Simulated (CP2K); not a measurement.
**PBE/DZVP-MOLOPT-SR-GTH (core potential) run of CH3NO (formaldoxime)**

Aim: the vertical singlet–triplet gap of CH3NO (formaldoxime) at PBE/DZVP-MOLOPT-SR-GTH (core potential), from 2 runs. 

Program for the calculation: CP2K 2026.2.

1 further run of the same task is left out (set aside as unsound or not needed).

### Step 1. The molecule

CH3NO: 6 atoms, total charge 0, spin state singlet. As SMILES, `C=NO`. Geometry: relaxed at PBE0-D4/def2-TZVP. This is one conformer, not always the lowest.

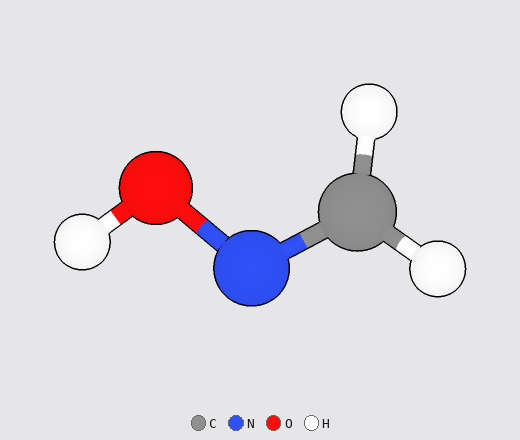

Viewed from a chosen angle; carbon grey, nitrogen blue, oxygen red, hydrogen white.

### Step 2. A single-point energy at PBE/DZVP-MOLOPT-SR-GTH (core potential)

calc.inp

```
&FORCE_EVAL
    METHOD QUICKSTEP
    &DFT
        BASIS_SET_FILE_NAME BASIS_MOLOPT
        POTENTIAL_FILE_NAME GTH_POTENTIALS
        &QS
            METHOD GPW
            EPS_DEFAULT 1.0E-10
        &END QS
        &MGRID
            CUTOFF 400
            REL_CUTOFF 50
            NGRIDS 4
        &END MGRID
        &POISSON
            PERIODIC NONE
            POISSON_SOLVER MULTIPOLE
        &END POISSON
        &SCF
            SCF_GUESS ATOMIC
            EPS_SCF 1.0E-06
            MAX_SCF 30
            &OT
                MINIMIZER DIIS
                PRECONDITIONER FULL_ALL
            &END OT
            &OUTER_SCF
                EPS_SCF 1.0E-06
                MAX_SCF 5
            &END OUTER_SCF
        &END SCF
        &XC
            &XC_FUNCTIONAL PBE
            &END XC_FUNCTIONAL
        &END XC
        &PRINT
            &MOMENTS
                PERIODIC F
                REFERENCE COM
                MAX_MOMENT 1
            &END MOMENTS
            &MO_CUBES
                NLUMO 5
                NHOMO -1
                WRITE_CUBE F
            &END MO_CUBES
            &HIRSHFELD OFF
            &END HIRSHFELD
        &END PRINT
    &END DFT
    &SUBSYS
        &CELL
            ABC 10 9.1 9.3
            PERIODIC NONE
        &END CELL
        &COORD
            C     -0.641460     0.275060    -0.529500
            N     -0.060370    -0.588400     0.185960
            O      1.092090    -0.094130     0.757850
            H     -1.557810    -0.036720    -1.015390
            H     -0.256650     1.285210    -0.662960
            H      1.424190    -0.841030     1.264030
        &END COORD
        &TOPOLOGY
            &CENTER_COORDINATES
            &END CENTER_COORDINATES
        &END TOPOLOGY
        &KIND C
            BASIS_SET DZVP-MOLOPT-SR-GTH-q4
            POTENTIAL GTH-PBE-q4
        &END KIND
        &KIND N
            BASIS_SET DZVP-MOLOPT-SR-GTH-q5
            POTENTIAL GTH-PBE-q5
        &END KIND
        &KIND O
            BASIS_SET DZVP-MOLOPT-SR-GTH-q6
            POTENTIAL GTH-PBE-q6
        &END KIND
        &KIND H
            BASIS_SET DZVP-MOLOPT-SR-GTH-q1
            POTENTIAL GTH-PBE-q1
        &END KIND
    &END SUBSYS
&END FORCE_EVAL

&GLOBAL
    PROJECT_NAME calc
    RUN_TYPE ENERGY
    PRINT_LEVEL MEDIUM
&END GLOBAL
```

The run is started by

```
$ OMP_NUM_THREADS=1 cp2k.psmp -i calc.inp -o calc.out
```

Standard output:

```text
CP2K| version string:                                       CP2K version 2026.2
[...]
 GLOBAL| Method name                                                        CP2K
[...]
 GLOBAL| Run type                                                         ENERGY
[...]
 DFT| Spin restricted Kohn-Sham (RKS) calculation                            RKS
 DFT| Multiplicity                                                             1
[...]
 DFT| Charge                                                                   0
[...]
 FUNCTIONAL| PBE:
 QS| Method:                                                                 GPW
[...]
 QS| Density cutoff [a.u.]:                                                200.0
[...]
 QS| Relative density cutoff [a.u.]:                                        25.0
[...]
                             - Atoms:                                          6
[...]
                             - Spherical basis functions:                     54
[...]
 Number of electrons:                                                         18
[...]
     1 OT DIIS     0.15E+00    1.1     0.21292511       -30.8217556554 -3.08E+01
[...]
     7 OT DIIS     0.15E+00    1.2     0.00000050       -33.3708087417 -3.11E-10
  *** SCF run converged in     7 steps ***
[...]
  Overlap energy of the core charge distribution:               0.00000127478939
  Self energy of the core charge distribution:                -83.94325572211766
  Core Hamiltonian energy:                                     24.80029474770536
  Hartree energy:                                              34.57419353986006
  Exchange-correlation energy:                                 -8.80204258194504
  Total energy:                                               -33.37080874170789
[...]
                     Mulliken Population Analysis
 #  Atom  Element  Kind  Atomic population                           Net charge
       1     C        1          3.993753                              0.006247
       2     N        2          5.119752                             -0.119752
       3     O        3          6.183009                             -0.183009
       4     H        4          0.933808                              0.066192
       5     H        4          0.933415                              0.066585
       6     H        4          0.836264                              0.163736
 # Total charge                             18.000000                  0.000000
[...]
  Dipole moment [Debye]
    X=  0.7298595E-02 Y=  0.2123470E+00 Z= -0.7402773E-01  Total=      0.2249991
[...]
 HOMO - LUMO gap [eV] :    5.242083
 ENERGY| Total FORCE_EVAL ( QS ) energy [hartree]            -33.370808741707890
[...]
```

It took 46 s on 1 thread of Arm Neoverse V1, shared host; peak memory 0.75 GiB.

### Step 3. The triplet

gas.inp

```
&FORCE_EVAL
  METHOD QUICKSTEP
  &DFT
    BASIS_SET_FILE_NAME BASIS_MOLOPT
    POTENTIAL_FILE_NAME GTH_POTENTIALS
    MULTIPLICITY 3
    SPIN_POLARIZED T
    ! Quickstep
    &QS
      METHOD GPW
      EPS_DEFAULT 1.0E-10
    &END
    &MGRID
      CUTOFF 400
      REL_CUTOFF 50
      NGRIDS 4
    &END
    &POISSON
      PERIODIC NONE
      POISSON_SOLVER MULTIPOLE
    &END
    &SCF
      SCF_GUESS ATOMIC
      EPS_SCF 1.0E-06
      MAX_SCF 40
      &OT
        MINIMIZER DIIS
        PRECONDITIONER FULL_SINGLE_INVERSE
      &END
      &OUTER_SCF
        EPS_SCF 1.0E-06
        MAX_SCF 8
      &END
    &END
    ! exchange and correlation
    &XC
      &XC_FUNCTIONAL PBE
      &END
    &END
    &PRINT
      &MOMENTS
        PERIODIC F
        REFERENCE COM
        MAX_MOMENT 1
      &END
      &MO_CUBES
        NLUMO 5
        NHOMO -1
        WRITE_CUBE F
      &END
      &HIRSHFELD OFF
      &END
    &END
  &END
  &SUBSYS
    ! box in angstrom
    &CELL
      ABC 10 9.1 9.3
      PERIODIC NONE
    &END
    &COORD
      C     -0.641460     0.275060    -0.529500
      N     -0.060370    -0.588400     0.185960
      O      1.092090    -0.094130     0.757850
      H     -1.557810    -0.036720    -1.015390
      H     -0.256650     1.285210    -0.662960
      H      1.424190    -0.841030     1.264030
    &END
    &TOPOLOGY
      &CENTER_COORDINATES
      &END
    &END
    &KIND C
      BASIS_SET DZVP-MOLOPT-SR-GTH-q4
      POTENTIAL GTH-PBE-q4
    &END
    &KIND N
      BASIS_SET DZVP-MOLOPT-SR-GTH-q5
      POTENTIAL GTH-PBE-q5
    &END
    &KIND O
      BASIS_SET DZVP-MOLOPT-SR-GTH-q6
      POTENTIAL GTH-PBE-q6
    &END
    &KIND H
      BASIS_SET DZVP-MOLOPT-SR-GTH-q1
      POTENTIAL GTH-PBE-q1
    &END
  &END
&END

&GLOBAL
  PROJECT gas
  RUN_TYPE ENERGY
  PRINT_LEVEL MEDIUM
&END
```

The run is started by

```
$ OMP_NUM_THREADS=1 cp2k.psmp -i gas.inp > gas.out 2>&1
```

Standard output:

```text
CP2K| version string:                                       CP2K version 2026.2
[...]
 GLOBAL| Method name                                                        CP2K
[...]
 GLOBAL| Run type                                                         ENERGY
[...]
 DFT| Spin unrestricted (spin-polarized) Kohn-Sham calculation               UKS
 DFT| Multiplicity                                                             3
[...]
 DFT| Charge                                                                   0
[...]
 FUNCTIONAL| PBE:
 QS| Method:                                                                 GPW
[...]
 QS| Density cutoff [a.u.]:                                                200.0
[...]
 QS| Relative density cutoff [a.u.]:                                        25.0
[...]
                             - Atoms:                                          6
[...]
                             - Spherical basis functions:                     54
[...]
 Number of electrons:                                                         10
[...]
     1 OT DIIS     0.80E-01    1.8     0.08855764       -31.2009797395 -3.12E+01
[...]
    25 OT DIIS     0.80E-01    2.0     0.00000069       -33.2128524860 -4.62E-10
  *** SCF run converged in    25 steps ***
[...]
  Overlap energy of the core charge distribution:               0.00000127478939
  Self energy of the core charge distribution:                -83.94325572211766
  Core Hamiltonian energy:                                     25.10982152288584
  Hartree energy:                                              34.47487860550568
  Exchange-correlation energy:                                 -8.85429816707088
  Total energy:                                               -33.21285248600763
[...]
                     Mulliken Population Analysis
 #  Atom  Element  Kind  Atomic population (alpha,beta) Net charge  Spin moment
       1     C        1         2.535047     1.523589    -0.058635     1.011458
       2     N        2         2.920002     2.216540    -0.136541     0.703462
       3     O        3         3.199480     2.903257    -0.102737     0.296222
       4     H        4         0.467680     0.471692     0.060628    -0.004012
       5     H        4         0.472314     0.471849     0.055836     0.000465
       6     H        4         0.405477     0.413073     0.181449    -0.007596
 # Total charge and spin       10.000000     8.000000    -0.000000     2.000000
[...]
  Dipole moment [Debye]
    X=  0.8935526E+00 Y= -0.1322539E+00 Z=  0.6460997E+00  Total=      1.1105729
[...]
 HOMO - LUMO gap [eV] :    0.787301
 ENERGY| Total FORCE_EVAL ( QS ) energy [hartree]            -33.212852486007634
[...]
```

Run time: 2.2 min. Hardware: 1 thread of Arm Neoverse V1, shared host; peak memory 0.95 GiB.

### Step 4. Results

Level: PBE/DZVP-MOLOPT-SR-GTH (core potential).

| quantity | value |
| --- | --- |
| singlet: total energy | -33.37081 Eh |
| singlet: dipole moment | 0.22 D |
| singlet: HOMO energy | -6.39 eV |
| singlet: LUMO energy | -1.15 eV |
| singlet: HOMO–LUMO gap | 5.24 eV |
| triplet: total energy | -33.21285 Eh |
| triplet: dipole moment | 1.11 D |
| triplet: HOMO energy (highest over α and β) | -2.15 eV |
| triplet: ⟨S²⟩ | 2.007 |
| vertical energy of the triplet above the singlet | 4.298 eV |

In words: At this shape the triplet lies 4.30 eV (415 kJ/mol) above the singlet.
